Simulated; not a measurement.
## Nudged elastic band of SiH4Cl2

The run: nudged elastic band of SiH4Cl2. Method and program: RKS PBE0/def2-SVP.

It belongs to a series of runs on one base structure; here: band between the two ends. Figures and captions count atoms from 1; the log counts them from 0 in places.

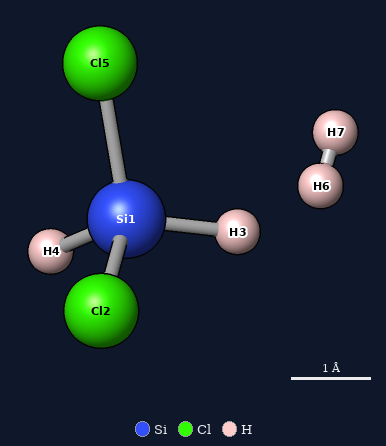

Figure 1. The structure as given in the input (ball-and-stick view, seen at a tilt; atoms are numbered from 1 in the order of the input). Bond lengths as drawn: Cl–Si 2.06 Å, H–H 0.76 Å and H–Si 1.48 Å.

### Input
```yaml
crystal:
  periodic: [false, false, false]
  atoms:
    - { symbol: Si, position_ang: [-0.860359, 0.294631, -0.500882] }
    - { symbol: Cl, position_ang: [-1.379554, -1.046015, 0.970068] }
    - { symbol: H, position_ang: [0.173985, -0.325728, -1.364669] }
    - { symbol: H, position_ang: [-2.084579, 0.657795, -1.256687] }
    - { symbol: Cl, position_ang: [-0.084924, 2.001058, 0.343412] }
    - { symbol: H, position_ang: [1.899253, -1.082381, 1.013663] }
    - { symbol: H, position_ang: [2.336177, -0.49946, 0.795095] }
basis:
  gaussian: { orbitals: def2-SVP }
hamiltonian:
  xc: pbe0
neb:
  order_check: false
  images: 9
  f_tol: 0.05
  max_iterations: 60
  final_atoms:
    - { symbol: Si, position_ang: [0.10645244, 0.2677544, -0.98031729] }
    - { symbol: Cl, position_ang: [-0.45879485, -1.53560871, 2.2663151] }
    - { symbol: H, position_ang: [0.39376752, 1.04345828, -2.21760237] }
    - { symbol: H, position_ang: [-1.2977036, -0.21835649, -0.98055054] }
    - { symbol: Cl, position_ang: [0.34565133, 1.57902565, 0.62738445] }
    - { symbol: H, position_ang: [-0.16271785, -0.28639627, 2.10806706] }
    - { symbol: H, position_ang: [1.07334401, -0.84997687, -0.82329641] }
  initial_path:
    images:
      - { positions_ang: [[-0.860359, 0.294631, -0.500882], [-1.379554, -1.046015, 0.970068], [0.173985, -0.325728, -1.364669], [-2.084579, 0.657795, -1.256687], [-0.084924, 2.001058, 0.343412], [1.899253, -1.082381, 1.013663], [2.336177, -0.49946, 0.795095]] }
      - { positions_ang: [[-0.73894551, 0.29750398, -0.49584504], [-1.26228759, -1.11543566, 1.0274079], [0.22010601, -0.30738598, -1.42165975], [-2.00289298, 0.60792544, -1.17063495], [-0.04170791, 2.02275489, 0.33608513], [1.69541018, -1.0473983, 1.01252994], [2.1303168, -0.45806438, 0.71211677]] }
      - { positions_ang: [[-0.61753203, 0.30037697, -0.49080808], [-1.14502118, -1.18485631, 1.0847478], [0.26622701, -0.28904397, -1.4786505], [-1.92120697, 0.55805588, -1.08458289], [0.00150819, 2.04445178, 0.32875826], [1.49156737, -1.01241559, 1.01139688], [1.92445661, -0.41666876, 0.62913854]] }
      - { positions_ang: [[-0.49611854, 0.30324995, -0.48577112], [-1.02775477, -1.25427697, 1.14208771], [0.31234802, -0.27070195, -1.53564125], [-1.83952095, 0.50818632, -0.99853084], [0.04472428, 2.06614867, 0.32143139], [1.28772455, -0.97743289, 1.01026381], [1.71859641, -0.37527314, 0.5461603]] }
      - { positions_ang: [[-0.37470505, 0.30612294, -0.48073416], [-0.91048836, -1.32369762, 1.19942761], [0.35846902, -0.25235993, -1.592632], [-1.75783493, 0.45831675, -0.91247878], [0.08794037, 2.08784557, 0.31410452], [1.08388174, -0.94245018, 1.00913075], [1.51273621, -0.33387752, 0.46318207]] }
      - { positions_ang: [[-0.25329156, 0.30899592, -0.4756972], [-0.79322195, -1.39311828, 1.25676751], [0.40459003, -0.23401791, -1.64962275], [-1.67614892, 0.40844719, -0.82642673], [0.13115646, 2.10954246, 0.30677765], [0.88003892, -0.90746748, 1.00799769], [1.30687602, -0.2924819, 0.38020384]] }
      - { positions_ang: [[-0.18134276, 0.30074762, -0.57662122], [-0.72633653, -1.42161636, 1.45867703], [0.40242552, 0.02147732, -1.76321868], [-1.60045985, 0.28308646, -0.85725149], [0.17405544, 2.0034391, 0.37089901], [0.67148757, -0.78325324, 1.22801156], [1.26016962, -0.40398089, 0.13950379]] }
      - { positions_ang: [[-0.10939396, 0.29249931, -0.67754524], [-0.65945111, -1.45011445, 1.66058654], [0.40026102, 0.27697256, -1.8768146], [-1.52477079, 0.15772572, -0.88807625], [0.21695441, 1.89733573, 0.43502037], [0.46293621, -0.65903899, 1.44802544], [1.21346321, -0.51547989, -0.10119626]] }
      - { positions_ang: [[-0.03744516, 0.28425101, -0.77846925], [-0.59256569, -1.47861253, 1.86249606], [0.39809652, 0.5324678, -1.99041052], [-1.44908172, 0.03236499, -0.91890102], [0.25985338, 1.79123237, 0.49914173], [0.25438486, -0.53482475, 1.66803931], [1.16675681, -0.62697888, -0.34189631]] }
      - { positions_ang: [[0.03450364, 0.27600271, -0.87939327], [-0.52568027, -1.50711062, 2.06440558], [0.39593202, 0.78796304, -2.10400645], [-1.37339266, -0.09299575, -0.94972578], [0.30275235, 1.68512901, 0.56326309], [0.0458335, -0.41061051, 1.88805319], [1.12005041, -0.73847787, -0.58259636]] }
      - { positions_ang: [[0.10645244, 0.2677544, -0.98031729], [-0.45879485, -1.53560871, 2.2663151], [0.39376752, 1.04345828, -2.21760237], [-1.2977036, -0.21835649, -0.98055054], [0.34565133, 1.57902565, 0.62738445], [-0.16271785, -0.28639627, 2.10806706], [1.07334401, -0.84997687, -0.82329641]] }
```

Hardware: 2 threads of Arm Neoverse V1, 24 GiB of memory available, shared host.

Run as:
```bash
dft run input.yaml --threads 2 --pin off --max-ram 3072MiB --backend cpu --events-out ev --progress --plain --runs-dir out
```

### What the program printed
```
Engine: dft, aarch64-unknown-linux-gnu
Functional definition: PBE0
  parameter a = 0.25
  parameter kappa = 0.804
  parameter beta = 0.06672455060314922
  exchange = (1 - a)*pbe_x(kappa = kappa, mu = beta*pi^2/3) + a*exact_x
  correlation = pbe_c(beta = beta)
739 factors; integrals over basis functions are off by at most 2.6e-4 eV
mean field evaluation 1: about -32967.4377 eV, gradient 1.1e1 eV
mean field evaluation 2: about -32967.5861 eV, gradient 8.5e0 eV
mean field evaluation 4: about -32967.7674 eV, gradient 2.4e-1 eV
mean field evaluation 8: about -32967.7656 eV, gradient 7.2e-3 eV
mean field -32967.76557351 eV, -1211.5430384723 hartree, gradient 3.3e-5 eV, S^2 0.000000; 0 other end points of the search recorded, 0 dependent functions left out
the calculation of the forces begins
reference -32967.76559668 eV, -1211.5430393240 hartree; 26, 26 occupied and 48, 48 virtual orbitals, 739 factors
742 factors; integrals over basis functions are off by at most 9.9e-4 eV
mean field evaluation 16: about -32967.2056 eV, gradient 9.7e-1 eV
mean field -32967.20173409 eV, -1211.5223177557 hartree, gradient 1.4e-5 eV, S^2 0.000000; 0 other end points of the search recorded, 0 dependent functions left out
[... from here on the field's lines of each further geometry are left out, up to the last ...]
NEB iter   1: max|band force component| = 4.786e0 eV/Å  barrier→ = 3.0865 eV  barrier← = 2.5227 eV  Δτ_max = 0.2000 Å  (242 SCF iters)
NEB iter   2: max|band force component| = 1.803e0 eV/Å  barrier→ = 2.1735 eV  barrier← = 1.6097 eV  Δτ_max = 0.2000 Å  (224 SCF iters)
NEB iter   3: max|band force component| = 1.018e0 eV/Å  barrier→ = 2.4575 eV  barrier← = 1.8937 eV  Δτ_max = 0.2000 Å  (216 SCF iters)
NEB iter   4: max|band force component| = 1.455e0 eV/Å  barrier→ = 2.1359 eV  barrier← = 1.5721 eV  Δτ_max = 0.0993 Å  (212 SCF iters)
NEB iter   5: max|band force component| = 9.448e-1 eV/Å  barrier→ = 2.2373 eV  barrier← = 1.6735 eV  Δτ_max = 0.0998 Å  (205 SCF iters)
NEB iter   6: max|band force component| = 5.981e-1 eV/Å  barrier→ = 2.3093 eV  barrier← = 1.7454 eV  CI = image 4  Δτ_max = 0.1427 Å  (200 SCF iters)
NEB iter   7: max|band force component| = 4.947e-1 eV/Å  barrier→ = 2.3452 eV  barrier← = 1.7813 eV  CI = image 4  Δτ_max = 0.2000 Å  (201 SCF iters)
NEB iter   8: max|band force component| = 8.970e-1 eV/Å  barrier→ = 2.3449 eV  barrier← = 1.7811 eV  CI = image 4  Δτ_max = 0.1003 Å  (197 SCF iters)
NEB iter   9: max|band force component| = 2.868e-1 eV/Å  barrier→ = 2.3436 eV  barrier← = 1.7797 eV  CI = image 4  Δτ_max = 0.0992 Å  (178 SCF iters)
NEB iter  10: max|band force component| = 1.056e-1 eV/Å  barrier→ = 2.3412 eV  barrier← = 1.7773 eV  CI = image 4  Δτ_max = 0.0295 Å  (192 SCF iters)
NEB iter  11: max|band force component| = 6.157e-2 eV/Å  barrier→ = 2.3400 eV  barrier← = 1.7762 eV  CI = image 4  Δτ_max = 0.0583 Å  (193 SCF iters)
NEB iter  12: max|band force component| = 6.510e-2 eV/Å  barrier→ = 2.3365 eV  barrier← = 1.7727 eV  CI = image 4  Δτ_max = 0.0291 Å  (190 SCF iters)
NEB iter  13: max|band force component| = 6.394e-2 eV/Å  barrier→ = 2.3338 eV  barrier← = 1.7700 eV  CI = image 4  Δτ_max = 0.0291 Å  (190 SCF iters)
NEB iter  14: max|band force component| = 6.698e-2 eV/Å  barrier→ = 2.3308 eV  barrier← = 1.7669 eV  CI = image 4  Δτ_max = 0.0291 Å  (190 SCF iters)
NEB iter  15: max|band force component| = 6.561e-2 eV/Å  barrier→ = 2.3272 eV  barrier← = 1.7634 eV  CI = image 4  Δτ_max = 0.0582 Å  (183 SCF iters)
NEB iter  16: max|band force component| = 7.558e-2 eV/Å  barrier→ = 2.3190 eV  barrier← = 1.7551 eV  CI = image 4  Δτ_max = 0.0582 Å  (190 SCF iters)
NEB iter  17: max|band force component| = 9.617e-2 eV/Å  barrier→ = 2.3090 eV  barrier← = 1.7452 eV  CI = image 4  Δτ_max = 0.0582 Å  (189 SCF iters)
NEB iter  18: max|band force component| = 1.231e-1 eV/Å  barrier→ = 2.2976 eV  barrier← = 1.7338 eV  CI = image 4  Δτ_max = 0.1163 Å  (188 SCF iters)
NEB iter  19: max|band force component| = 1.612e-1 eV/Å  barrier→ = 2.2704 eV  barrier← = 1.7066 eV  CI = image 4  Δτ_max = 0.1163 Å  (189 SCF iters)
NEB iter  20: max|band force component| = 2.229e-1 eV/Å  barrier→ = 2.2398 eV  barrier← = 1.6760 eV  CI = image 4  Δτ_max = 0.1987 Å  (190 SCF iters)
NEB iter  21: max|band force component| = 2.576e-1 eV/Å  barrier→ = 2.1836 eV  barrier← = 1.6197 eV  CI = image 4  Δτ_max = 0.1982 Å  (207 SCF iters)
NEB iter  22: max|band force component| = 2.929e-1 eV/Å  barrier→ = 2.1362 eV  barrier← = 1.5723 eV  CI = image 4  Δτ_max = 0.1966 Å  (206 SCF iters)
NEB iter  23: max|band force component| = 2.001e-1 eV/Å  barrier→ = 2.1128 eV  barrier← = 1.5489 eV  CI = image 4  Δτ_max = 0.1624 Å  (204 SCF iters)
NEB iter  24: max|band force component| = 1.596e-1 eV/Å  barrier→ = 2.1003 eV  barrier← = 1.5365 eV  CI = image 4  Δτ_max = 0.1960 Å  (199 SCF iters)
NEB iter  25: max|band force component| = 1.462e-1 eV/Å  barrier→ = 2.0908 eV  barrier← = 1.5270 eV  CI = image 4  Δτ_max = 0.1976 Å  (193 SCF iters)
NEB iter  26: max|band force component| = 1.389e-1 eV/Å  barrier→ = 2.0831 eV  barrier← = 1.5193 eV  CI = image 4  Δτ_max = 0.1507 Å  (196 SCF iters)
NEB iter  27: max|band force component| = 9.336e-2 eV/Å  barrier→ = 2.0766 eV  barrier← = 1.5128 eV  CI = image 4  Δτ_max = 0.1325 Å  (201 SCF iters)
NEB iter  28: max|band force component| = 8.986e-2 eV/Å  barrier→ = 2.0726 eV  barrier← = 1.5088 eV  CI = image 4  Δτ_max = 0.0668 Å  (191 SCF iters)
NEB iter  29: max|band force component| = 1.286e-1 eV/Å  barrier→ = 2.0694 eV  barrier← = 1.5056 eV  CI = image 4  Δτ_max = 0.0336 Å  (196 SCF iters)
NEB iter  30: max|band force component| = 9.814e-2 eV/Å  barrier→ = 2.0682 eV  barrier← = 1.5044 eV  CI = image 4  Δτ_max = 0.0336 Å  (195 SCF iters)
NEB iter  31: max|band force component| = 1.062e-1 eV/Å  barrier→ = 2.0675 eV  barrier← = 1.5036 eV  CI = image 4  Δτ_max = 0.0336 Å  (193 SCF iters)
NEB iter  32: max|band force component| = 8.282e-2 eV/Å  barrier→ = 2.0671 eV  barrier← = 1.5033 eV  CI = image 4  Δτ_max = 0.0333 Å  (192 SCF iters)
NEB iter  33: max|band force component| = 6.559e-2 eV/Å  barrier→ = 2.0670 eV  barrier← = 1.5032 eV  CI = image 4  Δτ_max = 0.0665 Å  (196 SCF iters)
NEB iter  34: max|band force component| = 8.613e-2 eV/Å  barrier→ = 2.0669 eV  barrier← = 1.5031 eV  CI = image 4  Δτ_max = 0.0333 Å  (196 SCF iters)
NEB iter  35: max|band force component| = 7.564e-2 eV/Å  barrier→ = 2.0669 eV  barrier← = 1.5031 eV  CI = image 4  Δτ_max = 0.0334 Å  (196 SCF iters)
NEB iter  36: max|band force component| = 6.984e-2 eV/Å  barrier→ = 2.0669 eV  barrier← = 1.5031 eV  CI = image 4  Δτ_max = 0.0319 Å  (193 SCF iters)
NEB iter  37: max|band force component| = 5.761e-2 eV/Å  barrier→ = 2.0669 eV  barrier← = 1.5031 eV  CI = image 4  Δτ_max = 0.0665 Å  (187 SCF iters)
the calculation of the forces begins
reference -32967.10928132 eV, -1211.5189201794 hartree; 26, 26 occupied and 48, 48 virtual orbitals, 744 factors
739 factors; integrals over basis functions are off by at most 1.0e-3 eV
mean field -32965.69867011 eV, -1211.4670811734 hartree, gradient 1.4e-5 eV, S^2 0.000000; 1 other end points of the search recorded, 0 dependent functions left out
the calculation of the forces begins
reference -32965.69869007 eV, -1211.4670819070 hartree; 26, 26 occupied and 48, 48 virtual orbitals, 739 factors
NEB iter  38: max|band force component| = 4.086e-2 eV/Å  barrier→ = 2.0669 eV  barrier← = 1.5031 eV  CI = image 4  Δτ_max = 0.0000 Å  (388 SCF iters)
```

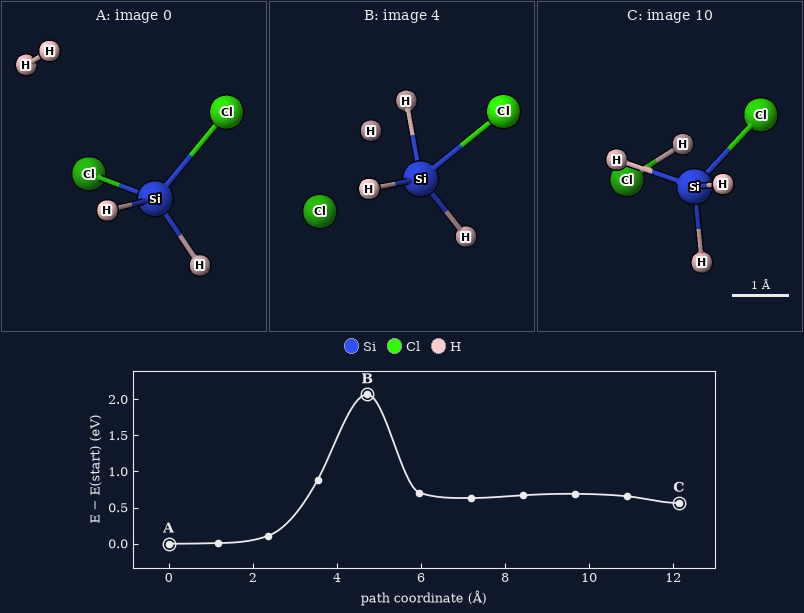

Figure 2. Images of the last band (counted from 0; ball-and-stick, seen at a tilt) above the energy along the path; the line is a cubic interpolation that uses the forces. The highest image is number 4, 2.067 eV above the start and 1.503 eV above the end (the climbing image); the end lies 0.564 eV above the start. The path is 12.13 Å long. The band converged in 38 iterations.

```
Total energy: -32965.69869007 eV, -1211.4670819070 hartree
Atom 0 at    -0.181813     0.234374    -0.363664 Å, force     0.000524    -0.001214     0.000227 eV/Å
Atom 1 at    -0.498104    -2.021528     0.454755 Å, force     0.000277     0.001430    -0.000627 eV/Å
Atom 2 at     0.378825    -0.337870    -1.601874 Å, force    -0.000158    -0.000138     0.000082 eV/Å
Atom 3 at    -1.604847     0.493416    -0.076008 Å, force    -0.000437    -0.000064     0.000254 eV/Å
Atom 4 at     0.593354     2.196545    -0.424388 Å, force     0.000095    -0.000000     0.000015 eV/Å
Atom 5 at     0.482807    -0.703387     1.009666 Å, force    -0.000330    -0.000862     0.000190 eV/Å
Atom 6 at     0.829778     0.138350     1.001514 Å, force     0.000030     0.000848    -0.000142 eV/Å
Dipole moment:     0.067246     0.141919     0.009684 e Å
this run last wrote the band of iteration 38 to [file]
```

### The last band as extended XYZ (Å, eV, eV/Å)
```
7
Properties=species:S:1:pos:R:3:forces:R:3 image=0 energy=-32967.76557
Si   -0.8604    0.2946   -0.5009   -0.0016  -0.0005  -0.0295
Cl   -1.3796   -1.0460    0.9701    0.0024  -0.0085   0.0059
H     0.1740   -0.3257   -1.3647   -0.0118   0.0096   0.0092
H    -2.0846    0.6578   -1.2567    0.0075  -0.0020   0.0105
Cl   -0.0849    2.0011    0.3434    0.0034   0.0036  -0.0022
H     1.8993   -1.0824    1.0137   -0.0050  -0.0069   0.0038
H     2.3362   -0.4995    0.7951    0.0050   0.0047   0.0023
7
Properties=species:S:1:pos:R:3:forces:R:3 image=1 energy=-32967.75823
Si   -0.9398    0.2820   -0.6837   -0.0023   0.0027  -0.0020
Cl   -1.1488   -1.2220    0.7038   -0.0037   0.0030   0.0032
H    -0.2400   -0.2637   -1.8719    0.0028  -0.0008   0.0022
H    -2.2881    0.8059   -1.0103   -0.0024  -0.0005  -0.0057
Cl    0.1829    1.8202    0.0925   -0.0058   0.0006   0.0024
H     2.0397   -1.0412    1.4510    0.0035  -0.0014  -0.0011
H     2.3941   -0.3814    1.3185    0.0080  -0.0036   0.0010
7
Properties=species:S:1:pos:R:3:forces:R:3 image=2 energy=-32967.65757
Si   -0.7560    0.1901   -0.7293   -0.0432  -0.0049  -0.0522
Cl   -0.7594   -1.5071    0.4412    0.0010   0.0765   0.0128
H    -0.3438   -0.2308   -2.0873   -0.0764   0.0206  -0.0731
H    -2.1143    0.7678   -0.6329   -0.0676   0.0115  -0.1042
Cl    0.5543    1.6664   -0.1396   -0.0348  -0.0548   0.0506
H     1.5477   -0.7836    1.6186    0.1088  -0.0279   0.0845
H     1.8715   -0.1029    1.5293    0.1122  -0.0210   0.0816
7
Properties=species:S:1:pos:R:3:forces:R:3 image=3 energy=-32966.88115
Si   -0.4801    0.1188   -0.5842   -0.2532  -0.1486  -0.2242
Cl   -0.6031   -1.7846    0.3220   -0.0326   0.2411  -0.1744
H    -0.0386   -0.2786   -1.9314   -0.2599   0.0704  -0.2785
H    -1.8163    0.6402   -0.2535   -0.2321   0.0558  -0.2958
Cl    0.6919    1.8277   -0.2824   -0.0092  -0.3275   0.1671
H     0.9712   -0.6080    1.3939    0.4378   0.1168   0.4153
H     1.2750    0.0844    1.3357    0.3493  -0.0081   0.3905
7
Properties=species:S:1:pos:R:3:forces:R:3 image=4 energy=-32965.69867
Si   -0.1818    0.2344   -0.3637    0.0005  -0.0012   0.0002
Cl   -0.4981   -2.0215    0.4548    0.0003   0.0014  -0.0006
H     0.3788   -0.3379   -1.6019   -0.0002  -0.0001   0.0001
H    -1.6048    0.4934   -0.0760   -0.0004  -0.0001   0.0003
Cl    0.5934    2.1965   -0.4244    0.0001   0.0000   0.0000
H     0.4828   -0.7034    1.0097   -0.0003  -0.0009   0.0002
H     0.8298    0.1384    1.0015    0.0000   0.0008  -0.0001
7
Properties=species:S:1:pos:R:3:forces:R:3 image=5 energy=-32967.05837
Si   -0.0109    0.6462   -0.3901    0.0357   0.0813  -0.0042
Cl   -0.4695   -2.4082    0.7890    0.0122  -0.0659   0.0545
H     0.3746   -0.2438   -1.5167    0.0003   0.0293   0.0170
H    -1.4684    0.5804   -0.1053    0.0259   0.0166  -0.0054
Cl    0.5156    2.5914   -0.8390   -0.0167   0.0796  -0.0676
H     0.2898   -1.4564    1.2251   -0.0441  -0.1594   0.0353
H     0.7688    0.2901    0.8370   -0.0133   0.0185  -0.0296
7
Properties=species:S:1:pos:R:3:forces:R:3 image=6 energy=-32967.13398
Si    0.0745    0.7587   -0.5111    0.0021  -0.0020   0.0004
Cl   -0.3422   -2.4264    0.7943    0.0001   0.0010   0.0036
H     0.2237   -0.1990   -1.6385    0.0008   0.0013  -0.0009
H    -1.2889    0.6801    0.0788   -0.0008  -0.0005   0.0003
Cl    0.3501    2.6788   -1.2456   -0.0001   0.0018   0.0004
H    -0.1264   -2.0061    1.9909   -0.0006  -0.0014  -0.0014
H     1.1092    0.5136    0.5311   -0.0015  -0.0003  -0.0025
7
Properties=species:S:1:pos:R:3:forces:R:3 image=7 energy=-32967.09543
Si    0.0722    0.6946   -0.7305    0.0048  -0.0003   0.0067
Cl   -0.5709   -2.4102    1.4210    0.0065  -0.0040  -0.0087
H     0.1989    0.1192   -2.0978   -0.0034  -0.0129   0.0077
H    -1.2942    0.4603   -0.1937   -0.0002   0.0058   0.0128
Cl    0.3984    2.7372   -0.8344    0.0013   0.0050  -0.0158
H     0.0927   -1.7061    2.2685   -0.0090  -0.0047  -0.0102
H     1.1029    0.1050    0.1669   -0.0001   0.0111   0.0075
7
Properties=species:S:1:pos:R:3:forces:R:3 image=8 energy=-32967.07577
Si    0.0652    0.5943   -0.9347   -0.0003   0.0008  -0.0001
Cl   -0.6791   -2.0976    1.9349    0.0101   0.0062   0.0071
H     0.3263    0.4790   -2.3966   -0.0003   0.0021  -0.0013
H    -1.3321    0.1902   -0.6271    0.0004  -0.0012  -0.0009
Cl    0.3266    2.5704   -0.3724    0.0001  -0.0024   0.0027
H     0.2579   -1.4928    2.5752   -0.0105  -0.0031  -0.0057
H     1.0352   -0.2437   -0.1793    0.0006  -0.0024  -0.0020
7
Properties=species:S:1:pos:R:3:forces:R:3 image=9 energy=-32967.10926
Si    0.0787    0.4158   -0.9966   -0.0003  -0.0051  -0.0010
Cl   -0.6237   -1.7788    2.0889    0.0056   0.0113   0.0045
H     0.4109    0.7682   -2.4048    0.0007   0.0173  -0.0004
H    -1.3311   -0.0455   -0.9018   -0.0008  -0.0097  -0.0102
Cl    0.3035    2.1111    0.1760   -0.0010  -0.0217   0.0283
H     0.1438   -0.8483    2.5348   -0.0036   0.0257  -0.0048
H     1.0179   -0.6226   -0.4964   -0.0005  -0.0177  -0.0164
7
Properties=species:S:1:pos:R:3:forces:R:3 image=10 energy=-32967.20173
Si    0.1065    0.2678   -0.9803    0.0056   0.0135  -0.0072
Cl   -0.4588   -1.5356    2.2663   -0.0011   0.0109   0.0013
H     0.3938    1.0435   -2.2176   -0.0026  -0.0106   0.0080
H    -1.2977   -0.2184   -0.9806    0.0027  -0.0035   0.0024
Cl    0.3457    1.5790    0.6274    0.0025  -0.0055  -0.0059
H    -0.1627   -0.2864    2.1081   -0.0014  -0.0156  -0.0003
H     1.0733   -0.8500   -0.8233   -0.0057   0.0108   0.0016
```

### Summary

| quantity | value |
| --- | --- |
| outcome | converged |
| highest image above the start | 2.067 eV |
| highest image above the end | 1.503 eV |
| wall time | 7 min (CPU time 13 min) |
| peak memory | 0.15 GiB |

### Remarks

Whether the highest image is a saddle point, and of what order, was not checked.
